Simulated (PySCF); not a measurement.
```yaml
atoms:
  - { symbol: C, position_ang: [2.3578, -0.7221, -1.0537] }
  - { symbol: C, position_ang: [1.6420, 0.4779, -0.4856] }
  - { symbol: C, position_ang: [1.7887, 0.8580, 0.9510] }
  - { symbol: C, position_ang: [0.4598, 0.3495, 0.4528] }
  - { symbol: C, position_ang: [0.0037, -1.0266, 0.9101] }
  - { symbol: O, position_ang: [-0.9910, -1.5933, 0.0815] }
  - { symbol: C, position_ang: [-2.2627, -1.0136, 0.2059] }
  - { symbol: C, position_ang: [-2.3442, 0.3673, -0.4513] }
  - { symbol: F, position_ang: [-3.6113, 0.8899, -0.2206] }
  - { symbol: Si, position_ang: [-0.9973, 1.5323, 0.2650] }
  - { symbol: H, position_ang: [3.2756, -0.4040, -1.5455] }
  - { symbol: H, position_ang: [1.7320, -1.2279, -1.7868] }
  - { symbol: H, position_ang: [2.6224, -1.4350, -0.2776] }
  - { symbol: H, position_ang: [1.5825, 1.2988, -1.1923] }
  - { symbol: H, position_ang: [2.3642, 0.2024, 1.5889] }
  - { symbol: H, position_ang: [1.8753, 1.9017, 1.2143] }
  - { symbol: H, position_ang: [0.8232, -1.7473, 0.8928] }
  - { symbol: H, position_ang: [-0.3743, -0.9576, 1.9436] }
  - { symbol: H, position_ang: [-2.9562, -1.7087, -0.2769] }
  - { symbol: H, position_ang: [-2.5464, -0.9202, 1.2657] }
  - { symbol: H, position_ang: [-2.2662, 0.2553, -1.5383] }
  - { symbol: H, position_ang: [-0.7180, 2.6315, -0.6589] }
  - { symbol: H, position_ang: [-1.4644, 2.0184, 1.5675] }
```

Geometry: GFN2-xTB.

These are results of PBE0/pcSseg-1, SCF density, gas phase, non-relativistic (PySCF), not measurements.

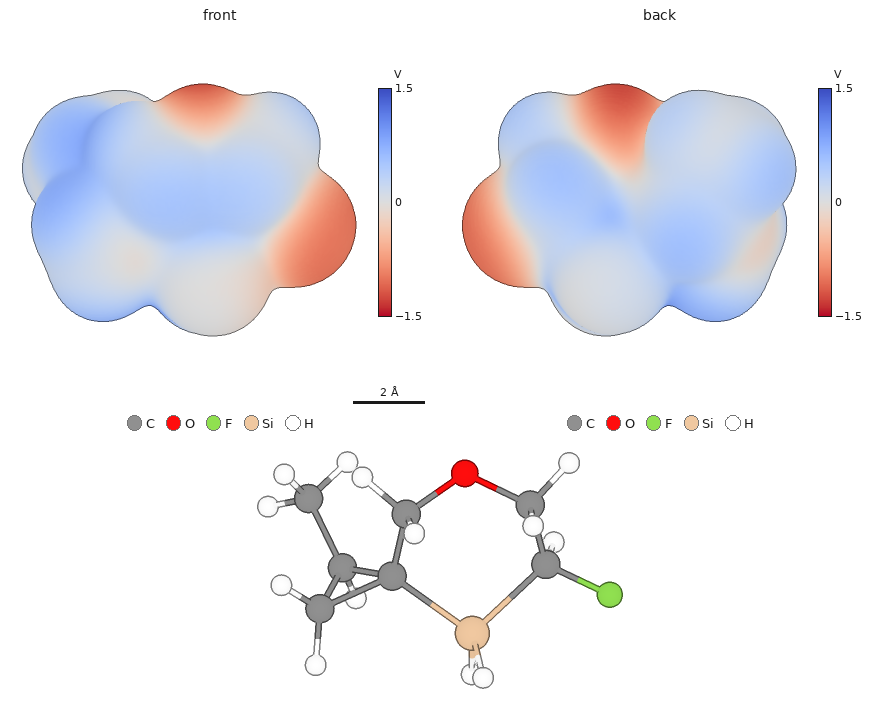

C$_{7}$H$_{13}$FOSi. The electrostatic potential painted on the density surface at 0.001 e/bohr³, seen from the front and from behind; red is negative and blue positive. The bare structure is drawn below in the same view.

Question: Which sites attract a positive test charge, and which a negative one?

Answer: A positive charge is drawn to the negative regions and a negative charge to the positive ones. The most negative region (about −1.2 V, or −28 kcal/mol for a unit charge) lies over O6, the most positive (about +0.8 V, or +18 kcal/mol for a unit charge) over Si10, H13 and H17. O6 is a likely acceptor of a hydrogen bond.

Time and hardware: the PBE0/pcSseg-1 NMR shielding run behind this (23 atoms in its input) took 3.4 min of wall time on one thread of Intel Xeon at 2.5 GHz, with a peak memory of 1.1 GiB. The host was shared with other jobs.
